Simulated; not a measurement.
# Sc2As: a trial structure relaxed, part 2 of 2

Aim: relax Sc2As from this start, AlB2 type (P6/mmm, No. 191), and see where it ends.

DFT PBE, scalar-relativistic, plane waves, PAW. The steps go on from the part before.

### 4 Coarse relaxation

Contents of input.yaml:

```yaml
crystal:
  lattice:
    - [4.7873430577, 0.0, 0.0]
    - [-2.3936715289, 4.1459607046, 0.0]
    - [0.0, 0.0, 2.9785566785]
  atoms:
    - { symbol: Sc, position: [0.3333333333, 0.6666666667, 0.5] }
    - { symbol: Sc, position: [0.6666666667, 0.3333333333, 0.5] }
    - { symbol: As, position: [0.0, 0.0, 0.0] }
basis:
  ecutwfc: 420
kpoints:
  mp_grid: { grid: [6, 6, 6] }
hamiltonian:
  xc: pbe
scf:
  occupations: { method: gaussian, width: 0.1 }
  lower_state_search: "off"
output:
  forces: true
  stress: true
  eigenvalues: true
relax:
  adjacent_minimum: "off"
  f_tol: 0.04
  max_steps: 70
  cell: { stress_tol: 0.4 }
```

Started as:

```console
$ dft run input.yaml --threads 1 --pin off --max-ram 2560MiB --backend cpu --events-out ev --progress --plain --runs-dir out
```

The program printed (excerpt; [...] marks lines left out):

```text
Warning: RAYON_NUM_THREADS=1 ignored (pool sized by the plan → 1); use --threads N
[...]
Pseudopotentials: kind: paw
Pseudopotential: Sc, paw, valence charge 11, recommended cutoff 420 eV (normal), Sc.paw
Pseudopotential: As, paw, valence charge 15, recommended cutoff 420 eV (normal), As.paw
Functional definition: PBE
[...]
Crystal: 3 atoms, lattice volume = 59.119 Å³
Basis set: ecut = 420 eV, 1131 PW (Γ), exchange–correlation on 64×64×40 points (8 copies of the dense FFT grid, shifted against one another)
Bands: 23, of which v1, the nominal top of the filled ones, is band 19 counted from 1 (18 counted from 0)
Symmetry: 24 space group operations
Space group: P6/mmm (ITA 191), of the structure as read, at distance tolerance 3.9e-5 Å
k-points: 28 of 216
[...]
SCF iter   1: F=—  HF=-9127.866742 eV  |F-HF|=—  |Δ(HF+E_count)|=         —  Δρ=5.79e-3  dr2=2.15e-2  ethr=1.77e-3  ⟨swp⟩=4.4  Hψ=2320  notcnv=0
[...]
  atom   2  Sc    -0.00000000     0.00000000     0.00000000
  atom   3  As     0.00000000     0.00000000     0.00000000
[...]
--- Stress (GPa, compression-positive) ---
       -0.122791       0.000000       0.000000
        0.000000      -0.122791       0.000000
        0.000000       0.000000      -0.288620
  P = ⅓ Tr σ = -0.1781 GPa (-1.781 kbar)
--- Band table (eV; the first three rows and the last of 28) ---
[... band rows left out ...]
[...]
--- Relaxed structure (2 steps of the walk, 2 accepted, 1 SCFs on fresh bases) ---
  F+E_penalty+E_count = -9127.86605489 eV   max|allowed force component| = 3.547e-17 eV/Å   (the final SCF, on the basis selected at the relaxed cell)
  cell:  # Å, volume = 59.8228 Å³
    - [4.791970607863635, 2.889547611276411e-11, 0.0]
    - [-2.395985303956842, 4.149968280583819, 0.0]
    - [0.0, 0.0, 3.008209426148251]
  atoms:
    - { symbol: Sc, position: [0.3333333333333334, 0.6666666666666667, 0.49999999999999994] }
    - { symbol: Sc, position: [0.6666666666666667, 0.33333333333333337, 0.49999999999999994] }
    - { symbol: As, position: [1.6151069126747603e-35, -2.580731358684794e-35, 0.0] }
```

Run time: 7.7 s. Hardware: 1 thread of Arm Neoverse V1, shared host; peak memory 0.36 GiB.

Step by step:

```csv
step,E - E(step 1) (eV/cell),largest force component (eV/Å),pressure (GPa),volume (Å³)
1,0.0000,0.0000,0.50,59.12
2,-0.0013,0.0000,-0.18,59.82
3,-0.0014,0.0000,-0.18,59.82
```

Step 1 is the start. Step 3 repeats the geometry before it on a plane-wave basis chosen anew for that cell, so its energy need not be comparable with the rows above.

|  | before | after | change |
| --- | --- | --- | --- |
| a (Å) | 4.787 | 4.792 | +0.1 % |
| b (Å) | 4.787 | 4.792 | +0.1 % |
| c (Å) | 2.979 | 3.008 | +1.0 % |
| volume (Å³/atom) | 19.71 | 19.94 | +1.2 % |
| shortest distance (Å) | 2.764 | 2.767 | +0.1 % |
| space group (0.01 Å) | P6/mmm | P6/mmm | same |

The run keeps the 24 symmetry operations of the start, so it could not have lowered the symmetry.

### 5 The relaxation

Contents of input.yaml:

```yaml
crystal:
  lattice:
    - [4.7919706079, 0.0, 0.0]
    - [-2.3959853039, 4.1499682806, 0.0]
    - [0.0, 0.0, 3.0082094261]
  atoms:
    - { symbol: Sc, position: [0.3333333333, 0.6666666667, 0.5] }
    - { symbol: Sc, position: [0.6666666667, 0.3333333333, 0.5] }
    - { symbol: As, position: [0.0, 0.0, 0.0] }
basis:
  ecutwfc: 420
kpoints:
  mp_grid: { grid: [12, 12, 16] }
hamiltonian:
  xc: pbe
scf:
  occupations: { method: gaussian, width: 0.1 }
output:
  forces: true
  stress: true
  eigenvalues: true
relax:
  adjacent_minimum: "off"
  f_tol: 0.01
  max_steps: 80
  cell: { stress_tol: 0.05 }
```

Started as:

```console
$ dft run input.yaml --threads 1 --pin off --max-ram 2560MiB --backend cpu --events-out ev --progress --plain --runs-dir out
```

The program printed:

```text
Warning: RAYON_NUM_THREADS=1 ignored (pool sized by the plan → 1); use --threads N
[... 9 set-up lines as earlier in the session ...]
Crystal: 3 atoms, lattice volume = 59.823 Å³
Basis set: ecut = 420 eV, 1139 PW (Γ), exchange–correlation on 72×72×48 points (8 copies of the dense FFT grid, shifted against one another)
Bands: 23, of which v1, the nominal top of the filled ones, is band 19 counted from 1 (18 counted from 0)
[... 2 set-up lines as earlier in the session ...]
k-points: 171 of 2304
[... 8 set-up lines as earlier in the session ...]
SCF iter   1: F=—  HF=-9127.892406 eV  |F-HF|=—  |Δ(HF+E_count)|=         —  Δρ=6.66e-3  dr2=4.61e-2  ethr=1.77e-3  ⟨swp⟩=4.4  Hψ=13987  notcnv=0
preconditioner: auto → none  [metal: Δε(μ)=0.002 eV  Ē_g=5.107 eV  σ=0.100 eV  W_gap=0.01  n_scr=8 (ndim 8)  ℏωp=15.9 eV  f_vac=0.000  D(μ)=4.67/eV (n_scr^D=56)  sad-step TF]
SCF iter   2: F=—  HF=-9127.887325 eV  |F-HF|=—  |Δ(HF+E_count)|=   5.08e-3  Δρ=4.09e-3  dr2=2.07e-2  ethr=1.25e-4  ⟨swp⟩=1.0  Hψ=5301  notcnv=0
SCF iter   3: F=—  HF=-9127.883981 eV  |F-HF|=—  |Δ(HF+E_count)|=   3.34e-3  Δρ=8.30e-4  dr2=6.17e-4  ethr=5.60e-5  ⟨swp⟩=2.0  Hψ=4864  notcnv=0
SCF iter   4: F=—  HF=-9127.883833 eV  |F-HF|=—  |Δ(HF+E_count)|=   1.49e-4  Δρ=2.17e-4  dr2=1.68e-5  ethr=1.67e-6  ⟨swp⟩=2.3  Hψ=6278  notcnv=0
SCF iter   5: F=—  HF=-9127.883836 eV  |F-HF|=—  |Δ(HF+E_count)|=   3.08e-6  Δρ=5.13e-5  dr2=1.71e-6  ethr=4.53e-8  ⟨swp⟩=2.7  Hψ=7058  notcnv=0
SCF iter   6: F=-9127.883835 eV  HF=-9127.883835 eV  |F-HF|=7.92e-8  |Δ(HF+E_count)|=   3.57e-7  Δρ=1.04e-5  dr2=7.63e-8  ethr=2.70e-10  ⟨swp⟩=2.3  Hψ=14895  notcnv=0
the search or the solves at the SCF's close seem to have found levels that the self-consistency loop had missed (the run counts 3). By its estimate they hold under 1e-12 electrons; where the run keeps them, the occupations were computed again with them
SCF 1 converged in 6 iterations: F = -9127.883835 eV  dr2 = 7.63e-8
relax step   1: F+E_penalty+E_count = -9127.88383540 eV  Δ(F+E_penalty+E_count) = +0.000e0 eV  max|allowed force component| = 5.069e-17 eV/Å  Δτ_max = 0.0000 Å  P = -0.623 GPa  Ω = 59.823 Å³  (6 SCF iters, dr2 threshold 1.00e-7 eV, accepted)
Crystal: 3 atoms, lattice volume = 58.677 Å³
Basis set: ecut = 420 eV, 1125 PW (Γ), exchange–correlation on 72×72×48 points (8 copies of the dense FFT grid, shifted against one another)
[... 2 set-up lines as earlier in the session ...]
iter 1 solved again at ethr=9.98e-5 eV; its pass at ethr=3.10e-3 eV (dr2=3.69e-2 eV) is discarded
SCF iter   1: F=—  HF=-9127.904471 eV  |F-HF|=—  |Δ(HF+E_count)|=         —  Δρ=5.12e-3  dr2=3.72e-2  ethr=9.98e-5  ⟨swp⟩=1.0  Hψ=23390  notcnv=0
preconditioner: auto → none  [metal: Δε(μ)=0.001 eV  Ē_g=5.224 eV  σ=0.100 eV  W_gap=0.00  n_scr=8 (ndim 8)  ℏωp=16.1 eV  f_vac=0.000  D(μ)=4.41/eV (n_scr^D=44)]
SCF iter   2: F=—  HF=-9127.894803 eV  |F-HF|=—  |Δ(HF+E_count)|=   9.67e-3  Δρ=1.01e-3  dr2=3.86e-4  ethr=9.98e-5  ⟨swp⟩=2.0  Hψ=4748  notcnv=0
SCF iter   3: F=—  HF=-9127.894739 eV  |F-HF|=—  |Δ(HF+E_count)|=   6.39e-5  Δρ=4.49e-4  dr2=5.17e-5  ethr=1.04e-6  ⟨swp⟩=2.0  Hψ=6663  notcnv=0
SCF iter   4: F=—  HF=-9127.894743 eV  |F-HF|=—  |Δ(HF+E_count)|=   4.02e-6  Δρ=1.30e-4  dr2=5.10e-6  ethr=1.40e-7  ⟨swp⟩=2.0  Hψ=6534  notcnv=0
iter 5 did not close the SCF: its close was put off for the readings that it lacked (scf_convergence_deferred on its scf_iter line)
SCF iter   5: F=-9127.894745 eV  HF=-9127.894745 eV  |F-HF|=6.31e-8  |Δ(HF+E_count)|=   1.39e-6  Δρ=1.79e-5  dr2=1.01e-7  ethr=1.38e-8  ⟨swp⟩=2.0  Hψ=6719  notcnv=0
SCF iter   6: F=-9127.894745 eV  HF=-9127.894745 eV  |F-HF|=2.15e-10  |Δ(HF+E_count)|=   7.42e-8  Δρ=4.10e-6  dr2=5.82e-9  ethr=2.73e-10  ⟨swp⟩=2.9  Hψ=14861  notcnv=0
the search or the solves at the SCF's close seem to have found levels that the self-consistency loop had missed (the run counts 1). By its estimate they hold under 1e-12 electrons; where the run keeps them, the occupations were computed again with them
SCF 2 converged in 6 iterations: F = -9127.894745 eV  dr2 = 5.82e-9
relax step   2: F+E_penalty+E_count = -9127.89474474 eV  Δ(F+E_penalty+E_count) = -1.091e-2 eV  max|allowed force component| = 2.082e-17 eV/Å  Δτ_max = 0.0000 Å  P = +0.712 GPa  Ω = 58.677 Å³  energy of the carried Pulay correction = +2.121e-4 eV  (6 SCF iters, dr2 threshold 3.00e-7 eV, accepted)
Crystal: 3 atoms, lattice volume = 59.321 Å³
Basis set: ecut = 420 eV, 1137 PW (Γ), exchange–correlation on 72×72×48 points (8 copies of the dense FFT grid, shifted against one another)
iter 1 solved again at ethr=1.25e-5 eV; its pass at ethr=3.10e-3 eV (dr2=4.64e-3 eV) is discarded
SCF iter   1: F=—  HF=-9127.897779 eV  |F-HF|=—  |Δ(HF+E_count)|=         —  Δρ=1.63e-3  dr2=4.69e-3  ethr=1.25e-5  ⟨swp⟩=2.1  Hψ=22468  notcnv=0
preconditioner: auto → none  [metal: Δε(μ)=0.003 eV  Ē_g=5.243 eV  σ=0.100 eV  W_gap=0.02  n_scr=8 (ndim 8)  ℏωp=16.0 eV  f_vac=0.000  D(μ)=4.68/eV (n_scr^D=56)]
SCF iter   2: F=—  HF=-9127.896666 eV  |F-HF|=—  |Δ(HF+E_count)|=   1.11e-3  Δρ=2.54e-4  dr2=2.71e-5  ethr=1.25e-5  ⟨swp⟩=2.0  Hψ=4754  notcnv=0
SCF iter   3: F=—  HF=-9127.896656 eV  |F-HF|=—  |Δ(HF+E_count)|=   1.01e-5  Δρ=1.14e-4  dr2=4.19e-6  ethr=7.32e-8  ⟨swp⟩=2.0  Hψ=6788  notcnv=0
SCF iter   4: F=—  HF=-9127.896657 eV  |F-HF|=—  |Δ(HF+E_count)|=   1.25e-6  Δρ=4.51e-5  dr2=6.86e-7  ethr=1.13e-8  ⟨swp⟩=2.0  Hψ=6367  notcnv=0
iter 5 did not close the SCF: its close was put off for the readings that it lacked (scf_convergence_deferred on its scf_iter line)
SCF iter   5: F=-9127.896658 eV  HF=-9127.896658 eV  |F-HF|=9.46e-9  |Δ(HF+E_count)|=   2.46e-7  Δρ=9.41e-6  dr2=2.88e-8  ethr=1.85e-9  ⟨swp⟩=2.0  Hψ=6729  notcnv=0
SCF iter   6: F=-9127.896658 eV  HF=-9127.896658 eV  |F-HF|=6.97e-10  |Δ(HF+E_count)|=   1.61e-8  Δρ=1.55e-6  dr2=6.29e-10  ethr=7.78e-11  ⟨swp⟩=1.3  Hψ=12251  notcnv=0
SCF 3 converged in 6 iterations: F = -9127.896658 eV  dr2 = 6.29e-10
relax step   3: F+E_penalty+E_count = -9127.89665759 eV  Δ(F+E_penalty+E_count) = -1.913e-3 eV  max|allowed force component| = 4.240e-17 eV/Å  Δτ_max = 0.0000 Å  P = +0.005 GPa  Ω = 59.321 Å³  energy of the carried Pulay correction = +9.684e-5 eV  (6 SCF iters, dr2 threshold 3.00e-7 eV, accepted)
Crystal: 3 atoms, lattice volume = 59.330 Å³
iter 1 solved again at ethr=9.69e-8 eV; its pass at ethr=3.10e-3 eV (dr2=3.58e-5 eV) is discarded
SCF iter   1: F=—  HF=-9127.896729 eV  |F-HF|=—  |Δ(HF+E_count)|=         —  Δρ=2.14e-4  dr2=4.40e-5  ethr=9.69e-8  ⟨swp⟩=2.0  Hψ=21959  notcnv=0
preconditioner: auto → none  [metal: Δε(μ)=0.002 eV  Ē_g=5.233 eV  σ=0.100 eV  W_gap=0.01  n_scr=8 (ndim 8)  ℏωp=16.0 eV  f_vac=0.000  D(μ)=4.60/eV (n_scr^D=56)]
SCF iter   2: F=—  HF=-9127.896714 eV  |F-HF|=—  |Δ(HF+E_count)|=   1.47e-5  Δρ=5.04e-5  dr2=8.64e-7  ethr=9.69e-8  ⟨swp⟩=2.0  Hψ=4815  notcnv=0
SCF iter   3: F=—  HF=-9127.896714 eV  |F-HF|=—  |Δ(HF+E_count)|=   1.69e-7  Δρ=1.90e-5  dr2=1.06e-7  ethr=2.33e-9  ⟨swp⟩=2.2  Hψ=5867  notcnv=0
iter 4 did not close the SCF: its close was put off for the readings that it lacked (scf_convergence_deferred on its scf_iter line)
SCF iter   4: F=-9127.896714 eV  HF=-9127.896714 eV  |F-HF|=3.29e-9  |Δ(HF+E_count)|=   8.14e-9  Δρ=3.44e-6  dr2=6.25e-9  ethr=2.88e-10  ⟨swp⟩=2.1  Hψ=4737  notcnv=0
iter 5 did not close the SCF: its close was put off for the readings that it lacked (scf_convergence_deferred on its scf_iter line)
SCF iter   5: F=-9127.896714 eV  HF=-9127.896714 eV  |F-HF|=1.35e-10  |Δ(HF+E_count)|=  1.84e-10  Δρ=7.47e-7  dr2=2.47e-10  ethr=1.69e-11  ⟨swp⟩=2.0  Hψ=6722  notcnv=0
SCF iter   6: F=-9127.896714 eV  HF=-9127.896714 eV  |F-HF|=0.00e0  |Δ(HF+E_count)|=  5.46e-12  Δρ=1.90e-7  dr2=1.12e-11  ethr=1.00e-12  ⟨swp⟩=1.4  Hψ=11467  notcnv=0
SCF 4 converged in 6 iterations: F = -9127.896714 eV  dr2 = 1.12e-11
relax step   4: F+E_penalty+E_count = -9127.89671376 eV  Δ(F+E_penalty+E_count) = -5.617e-5 eV  max|allowed force component| = 2.544e-17 eV/Å  Δτ_max = 0.0000 Å  P = +0.015 GPa  Ω = 59.330 Å³  energy of the carried Pulay correction = +9.594e-5 eV  (6 SCF iters, dr2 threshold 5.43e-8 eV, accepted)
Basis set: ecut = 420 eV, 1137 PW (Γ), exchange–correlation on 72×72×40 points (8 copies of the dense FFT grid, shifted against one another)
Initial wavefunctions: pseudopotential atomic-orbital guess (no wavefunctions were taken with the density)
iter 1 solved again at ethr=3.62e-9 eV; its pass at ethr=3.10e-3 eV (dr2=1.34e-6 eV) is discarded
SCF iter   1: F=—  HF=-9127.896644 eV  |F-HF|=—  |Δ(HF+E_count)|=         —  Δρ=2.86e-5  dr2=5.58e-8  ethr=3.62e-9  ⟨swp⟩=3.0  Hψ=25424  notcnv=0
SCF iter   2: F=—  HF=-9127.896626 eV  |F-HF|=—  |Δ(HF+E_count)|=   1.80e-5  Δρ=1.38e-5  dr2=1.31e-8  ethr=1.51e-10  ⟨swp⟩=2.4  Hψ=6986  notcnv=0
SCF iter   3: F=—  HF=-9127.896626 eV  |F-HF|=—  |Δ(HF+E_count)|=   6.68e-8  Δρ=2.23e-6  dr2=9.47e-10  ethr=3.53e-11  ⟨swp⟩=2.0  Hψ=5574  notcnv=0
SCF iter   4: F=—  HF=-9127.896626 eV  |F-HF|=—  |Δ(HF+E_count)|=   1.60e-9  Δρ=4.78e-7  dr2=4.48e-11  ethr=2.56e-12  ⟨swp⟩=2.0  Hψ=6743  notcnv=0
iter 5 did not close the SCF: its close was put off for the readings that it lacked (scf_convergence_deferred on its scf_iter line)
SCF iter   5: F=-9127.896626 eV  HF=-9127.896626 eV  |F-HF|=3.64e-12  |Δ(HF+E_count)|=  7.82e-11  Δρ=1.47e-7  dr2=3.77e-12  ethr=1.00e-12  ⟨swp⟩=1.0  Hψ=3935  notcnv=0
iter 6 did not close the SCF: its close was put off for the readings that it lacked (scf_convergence_deferred on its scf_iter line)
SCF iter   6: F=-9127.896626 eV  HF=-9127.896626 eV  |F-HF|=1.82e-12  |Δ(HF+E_count)|=  7.28e-12  Δρ=2.85e-8  dr2=2.74e-13  ethr=1.00e-12  ⟨swp⟩=1.0  Hψ=3933  notcnv=0
iter 7 did not close the SCF: its close was put off for the readings that it lacked (scf_convergence_deferred on its scf_iter line)
SCF iter   7: F=-9127.896626 eV  HF=-9127.896626 eV  |F-HF|=1.82e-12  |Δ(HF+E_count)|=  3.64e-12  Δρ=3.52e-9  dr2=2.62e-15  ethr=1.00e-12  ⟨swp⟩=1.0  Hψ=3933  notcnv=0
iter 8 did not close the SCF: its close was put off for the readings that it lacked (scf_convergence_deferred on its scf_iter line)
SCF iter   8: F=-9127.896626 eV  HF=-9127.896626 eV  |F-HF|=3.64e-12  |Δ(HF+E_count)|=  1.82e-12  Δρ=6.20e-10  dr2=1.61e-16  ethr=1.00e-12  ⟨swp⟩=1.0  Hψ=3933  notcnv=0
SCF iter   9: F=-9127.896626 eV  HF=-9127.896626 eV  |F-HF|=1.82e-12  |Δ(HF+E_count)|=    0.00e0  Δρ=9.11e-11  dr2=1.73e-18  ethr=1.00e-12  ⟨swp⟩=1.3  Hψ=8736  notcnv=0
SCF 5 converged in 9 iterations: F = -9127.896626 eV  dr2 = 1.73e-18
relax step   5: F+E_penalty+E_count = -9127.89662643 eV  Δ(F+E_penalty+E_count) = +8.732e-5 eV  max|allowed force component| = 2.313e-17 eV/Å  Δτ_max = 0.0000 Å  P = +0.015 GPa  Ω = 59.330 Å³  stress off target by 2.93e-2 GPa  SCF on the basis re-selected at this cell (its energy is not comparable with the rows above)  (9 SCF iters)
basis re-selected at this cell: Δ(F+E_penalty+E_count) = +8.732e-5 eV, ΔP = -0.000 GPa vs the last step (what re-selecting the basis moved, of the pressure what is left beyond the Pulay correction that the steps carried, after the strain that the cell walked since its last selection, with what the two solves' SCF thresholds leave and, on support functions, any second-order correction that the steps lacked; it is no measure of the basis error at this ecutwfc). The dense FFT grid was sized anew with the basis: this SCF ran on 36×36×20 points, the steps before it on 36×36×24, so part of this shift can come from that change (see relax.cell in the input reference). This SCF's stress stands 2.93e-2 GPa from its target on what of the cell is left free (relax.cell.stress_tol is 5.00e-2 GPa) and its largest allowed force component is 2.31e-17 eV/Å (relax.f_tol is 1.00e-2 eV/Å): within both
SCF converged after 9 iterations
Free energy (F): -9127.896626 eV
Harris-Foulkes:  -9127.896626 eV  (|F-HF|=1.82e-12)
Internal energy: -9127.873611 eV  (E = F + TS)
E sigma→0 (E₀):  -9127.885119 eV
Entropy (-TS):   -0.023015 eV (-7.672 meV/atom)
Fermi energy:    12.474657 eV
--- Per-component energies (eV) ---
  E_band       = -479.161167
  E_kinetic    = 630.331986
  E_local      = -3083.372434  (includes V_loc(G=0)·N_el)
  E_nonlocal   = -498.611840
  E_hartree    = 1408.639083
  E_xc         = -289.363575
  E_vxc        = -339.724035  (∫ρ·V_xc dr)
  E_paw        = -3749.190625  (= ΣΔE_a)
  E_vpaw       = -5.063038  (= ΣTr[D̂ρ^β])
  E_aug_tail   = 0.000027  (compensation charges beyond the density's cutoff)
  E_ewald      = -3546.306235
  E_smearing   = -0.023015  (= −TS)
  E_closure    = -0.000000  (closes the sum)
  Σ components = -9127.896626   (vs F -9127.896626, Δ=0.00e0)
--- Forces (eV/Å), atoms counted from 1 ---
  atom   1  Sc     0.00000000     0.00000000     0.00000000
  atom   2  Sc    -0.00000000    -0.00000000    -0.00000000
  atom   3  As    -0.00000000     0.00000000     0.00000000
  max |Σ_I F_I| component: 2.31e-18 eV/Å
--- Stress (GPa, compression-positive) ---
        0.029278       0.000000      -0.000000
        0.000000       0.029278      -0.000000
       -0.000000      -0.000000      -0.014800
  P = ⅓ Tr σ = 0.0146 GPa (0.146 kbar)
--- Band table (eV; the first three rows and the last of 171) ---
  k-point 0: bands = ["-37.0249", "-36.8365", "-23.7572", "-23.7153", "-23.7153", "-23.6666", "-23.6666", "-15.9374", "-15.9374", "-15.3883", "-15.3625", "-15.3625", "-15.2583", "-0.0480", "8.5249", "8.5249", "10.4392", "12.6577", "12.7138", "12.8234", "12.8234", "14.9639", "14.9639"]
  k-point 1: bands = ["-37.0222", "-36.8340", "-23.7557", "-23.7158", "-23.7158", "-23.6666", "-23.6666", "-15.9345", "-15.9345", "-15.4114", "-15.3603", "-15.3603", "-15.2784", "0.0139", "8.5748", "8.5748", "10.5466", "12.6106", "12.7802", "12.7802", "12.7802", "14.7863", "14.7863"]
  k-point 2: bands = ["-37.0145", "-36.8270", "-23.7512", "-23.7172", "-23.7172", "-23.6664", "-23.6664", "-15.9261", "-15.9261", "-15.4769", "-15.3541", "-15.3541", "-15.3354", "0.1978", "8.7230", "8.7230", "10.8571", "12.1838", "12.6397", "12.6397", "13.1409", "14.4787", "14.4787"]
  k-point 170: bands = ["-36.8629", "-36.8629", "-23.7280", "-23.7280", "-23.7157", "-23.6651", "-23.6651", "-15.9390", "-15.8704", "-15.8704", "-15.5846", "-15.5846", "-15.2245", "2.5582", "7.2250", "9.2707", "9.2707", "12.0847", "12.7370", "12.7370", "13.3325", "14.6509", "14.6509"]
--- Relaxed structure (4 steps of the walk, 4 accepted, 1 SCFs on fresh bases) ---
  F+E_penalty+E_count = -9127.89662643 eV   max|allowed force component| = 2.313e-17 eV/Å   (the final SCF, on the basis selected at the relaxed cell)
  cell:  # Å, volume = 59.3297 Å³
    - [4.825748965013374, -2.907100214572806e-11, 8.027397968218144e-30]
    - [-2.412874482481511, 4.17922119600258, -1.154056726954261e-18]
    - [-1.97514185930505e-34, -8.365471949466255e-19, 2.941795027205572]
  atoms:
    - { symbol: Sc, position: [0.33333333333333337, 0.6666666666666666, 0.5] }
    - { symbol: Sc, position: [0.6666666666666667, 0.3333333333333333, 0.5] }
    - { symbol: As, position: [-4.630711828359139e-36, -3.996270723503697e-35, 0.0] }
```

Run time: 74 s. Hardware: 1 thread of Arm Neoverse V1, shared host; peak memory 0.49 GiB.

The steps of the relaxation:

```
step  E - E(step 1) (eV/cell)  largest force component (eV/Å)  pressure (GPa)  volume (Å³)
   1                   0.0000                          0.0000           -0.62        59.82
   2                  -0.0109                          0.0000            0.71        58.68
   3                  -0.0128                          0.0000            0.01        59.32
   4                  -0.0129                          0.0000            0.01        59.33
   5                  -0.0128                          0.0000            0.01        59.33
```

Step 1 is the start. Step 5 repeats the geometry before it on a plane-wave basis chosen anew for that cell, so its energy need not be comparable with the rows above.

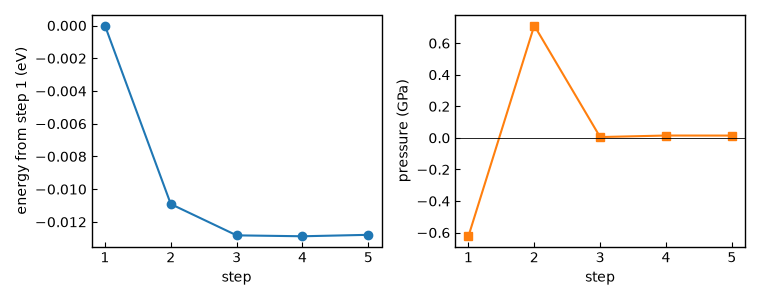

Energy and pressure along the relaxation.

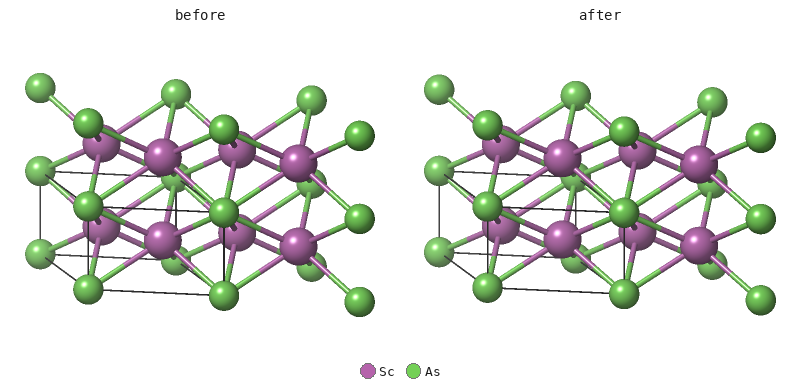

Before and after, at one scale. The change is too small to see at this scale.

|  | before | after | change |
| --- | --- | --- | --- |
| a (Å) | 4.792 | 4.826 | +0.7 % |
| b (Å) | 4.792 | 4.826 | +0.7 % |
| c (Å) | 3.008 | 2.942 | -2.2 % |
| volume (Å³/atom) | 19.94 | 19.78 | -0.8 % |
| shortest distance (Å) | 2.767 | 2.786 | +0.7 % |
| space group (0.01 Å) | P6/mmm | P6/mmm | same |

Forces and stress were held to the start's 24 operations: a distortion of lower symmetry was not tested.

### 6 Results

The summary covers parts 1 to 2. Changes of volume or cell count from the first structure of part 1.

Formation energies count from the elements, computed with the same settings in runs not shown here.

| quantity | value |
| --- | --- |
| cell | a = 4.826 Å, b = 4.826 Å, c = 2.942 Å, α = 90.00°, β = 90.00°, γ = 120.00° |
| space group | P6/mmm (No. 191) |
| volume | 19.78 Å³/atom |
| gap on the mesh | none (metal) |
| formation energy from the elements | -0.043 eV/atom |

**Reading.** The space group stayed P6/mmm, and from the first guess the volume went from 18.57 to 19.78 Å³/atom. With -0.04 eV/atom it lies under the elements, which doesn't yet make it stable against other compounds of them.
